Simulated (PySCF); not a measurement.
NMR shielding calculation, with input and output: C8H18O4

- system: C8H18O4
- method: GIAO mPW1PW91/6-31G* NMR shielding, non-relativistic, gas phase (PySCF 2.14.0)

The geometry comes from this level: GFN2-xTB. Figures and captions count atoms from 1; the log counts them from 0 in places.

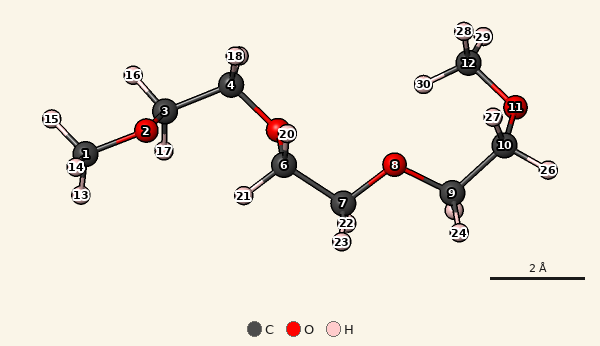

Fig. 1: The input geometry (ball-and-stick view, seen at a tilt; atoms are numbered from 1 in the order of the input). Bond lengths as drawn: C–C 1.52 to 1.53 Å, C–H 1.09 to 1.10 Å and C–O 1.40 to 1.41 Å.

## Input file
```
{"job": {"xc": "mPW1PW91", "basis": "6-31G*", "kind": "nmr", "pop": false}, "charge": 0, "multiplicity": 1}
C     -4.902116     0.030253     0.435048
O     -3.558418     0.434477     0.404770
C     -3.136390     0.845966    -0.876143
C     -1.674176     1.302656    -0.818566
O     -0.746186     0.253146    -0.886768
C     -0.664674    -0.531798     0.284580
C      0.540055    -1.455496     0.158896
O      1.706018    -0.716212     0.424507
C      2.894778    -1.414680     0.137511
C      4.095397    -0.486862     0.358658
O      4.384018     0.338003    -0.739091
C      3.450961     1.377411    -0.941083
H     -5.076808    -0.824651    -0.230605
H     -5.117944    -0.258669     1.461537
H     -5.569621     0.848346     0.135854
H     -3.763582     1.681966    -1.223530
H     -3.232988     0.019130    -1.596221
H     -1.529547     1.889683     0.099192
H     -1.463399     1.928482    -1.688954
H     -0.534447     0.114504     1.162481
H     -1.577535    -1.125260     0.419048
H      0.570223    -1.864328    -0.861467
H      0.449531    -2.291157     0.870960
H      2.982088    -2.294173     0.795708
H      2.895235    -1.762760    -0.906357
H      4.992717    -1.092515     0.506842
H      3.906272     0.115497     1.258471
H      3.411347     2.037176    -0.066106
H      3.804758     1.937384    -1.804805
H      2.446412     0.993041    -1.134009
```

The first line tells a small driver script what to run in PySCF; the rest is the geometry in Å.

Run on 1 CPU thread, shared host.

Launched with:
```bash
OMP_NUM_THREADS=1 python <driver script> task.json out
```

## Log
```
coarse grid: 24192 points
cycle   1  E = -616.2589542830  dE =  1.477e+00  |g| = 1.001e+00  |ddm| = 4.763e+00
cycle   2  E = -616.0375300166  dE =  2.214e-01  |g| = 1.483e+00  |ddm| = 2.399e+00
cycle   3  E = -616.4541178665  dE = -4.166e-01  |g| = 8.676e-02  |ddm| = 1.541e+00
cycle   4  E = -616.4554337445  dE = -1.316e-03  |g| = 3.500e-02  |ddm| = 8.995e-02
cycle   5  E = -616.4557238111  dE = -2.901e-04  |g| = 8.997e-03  |ddm| = 3.859e-02
cycle   6  E = -616.4557384671  dE = -1.466e-05  |g| = 3.182e-03  |ddm| = 9.676e-03
cycle   7  E = -616.4557403724  dE = -1.905e-06  |g| = 4.464e-04  |ddm| = 2.972e-03
final grid: 231192 points
cycle   8  E = -616.3515170733  dE = -4.482e-05  |g| = 1.266e-02  |ddm| = 2.983e-02
cycle   9  E = -616.3514959850  dE =  2.109e-05  |g| = 1.679e-02  |ddm| = 2.086e-02
cycle  10  E = -616.3515516505  dE = -5.567e-05  |g| = 1.724e-03  |ddm| = 1.177e-02
cycle  11  E = -616.3515523155  dE = -6.649e-07  |g| = 1.183e-04  |ddm| = 1.899e-03
cycle  12  E = -616.3515523181  dE = -2.661e-09  |g| = 4.125e-05  |ddm| = 1.494e-04
cycle  13  E = -616.3515523184  dE = -2.815e-10  |g| = 2.178e-05  |ddm| = 5.505e-05
```

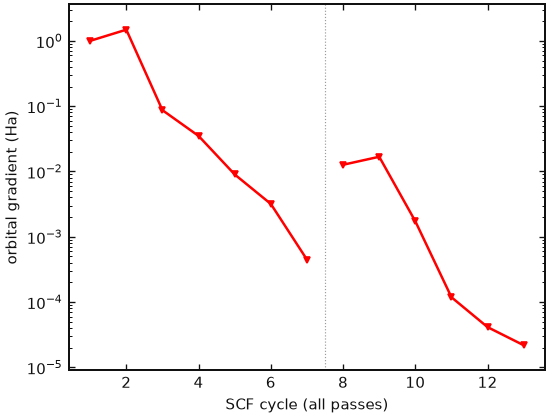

Fig. 2: Convergence of the self-consistent field: orbital gradient against the SCF cycle. The dotted line marks the change from a coarse to the final integration grid. The first 7 cycles use a coarse grid, the final grid takes over at cycle 8, and the field converges after 13 cycles in all.

```
converged SCF energy = -616.3515523184

GIAO shielding tensors (ppm)
atom      isotropic    diamagn.    paramagn.     s11        s22        s33       span
  0 C      138.153     239.791    -101.638    109.885    113.967    190.606     80.721
  1 O      312.593     398.832     -86.239    288.641    323.554    325.586     36.945
  2 C      120.602     243.958    -123.356     95.379    108.700    157.726     62.347
  3 C      125.781     241.419    -115.638    102.994    114.084    160.265     57.271
  4 O      293.075     393.480    -100.405    260.976    287.584    330.665     69.689
  5 C      123.758     245.417    -121.659    101.993    113.332    155.949     53.956
  6 C      124.075     244.982    -120.908    101.053    109.853    161.318     60.265
  7 O      292.891     394.551    -101.660    242.258    310.473    325.942     83.684
  8 C      121.283     240.022    -118.739     96.261    109.745    157.843     61.582
  9 C      126.265     242.109    -115.844    104.982    114.948    158.866     53.883
 10 O      312.830     381.701     -68.871    274.482    315.915    348.092     73.611
 11 C      138.500     251.143    -112.643    111.983    116.768    186.749     74.766
 12 H       29.125      27.274       1.851     25.259     27.277     34.838      9.579
 13 H       28.685      28.048       0.638     24.667     26.514     34.875     10.208
 14 H       29.299      26.680       2.619     25.639     27.054     35.204      9.565
 15 H       29.008      29.822      -0.814     24.983     29.113     32.929      7.946
 16 H       28.685      30.424      -1.739     25.524     28.659     31.873      6.349
 17 H       28.596      30.594      -1.998     23.787     29.566     32.435      8.648
 18 H       28.504      30.597      -2.093     23.135     29.010     33.367     10.232
 19 H       28.784      32.304      -3.520     24.824     29.889     31.638      6.814
 20 H       28.260      32.194      -3.934     22.045     30.827     31.906      9.860
 21 H       28.721      31.542      -2.821     24.908     28.836     32.419      7.511
 22 H       28.957      31.083      -2.126     24.657     28.923     33.291      8.634
 23 H       28.827      29.213      -0.385     24.515     28.522     33.444      8.930
 24 H       28.683      29.049      -0.366     25.540     27.926     32.584      7.044
 25 H       28.618      27.533       1.085     23.547     28.694     33.611     10.064
 26 H       28.768      28.681       0.087     24.603     29.312     32.388      7.785
 27 H       29.298      31.321      -2.023     25.728     28.154     34.012      8.284
 28 H       28.935      30.361      -1.426     24.981     27.418     34.407      9.426
 29 H       28.322      32.114      -3.792     22.600     29.097     33.270     10.670
```

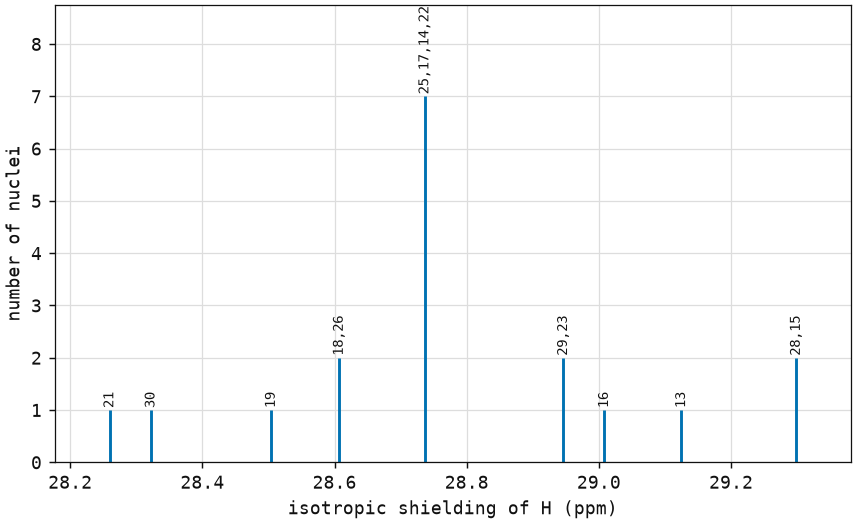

Fig. 3: Isotropic shieldings of the hydrogen nuclei in this fixed geometry, labelled by atom number; shielding grows to the right, so chemical shift grows to the left. The least shielded is H21 (28.3 ppm), the most shielded H15 (29.3 ppm).

## Summary

- outcome: converged
- total energy: −616.351552 hartree
- HOMO: −6.69 eV
- LUMO: 2.62 eV
- dipole moment: 3.12 D
- isotropic shielding, C: 120.6 to 138.5 ppm
- isotropic shielding, O: 292.9 to 312.8 ppm
- isotropic shielding, H: 28.3 to 29.3 ppm
- wall time: 45 s
- peak memory: 1.1 GiB

Hardware: one thread of Arm Neoverse V1. The machine was shared with other jobs.
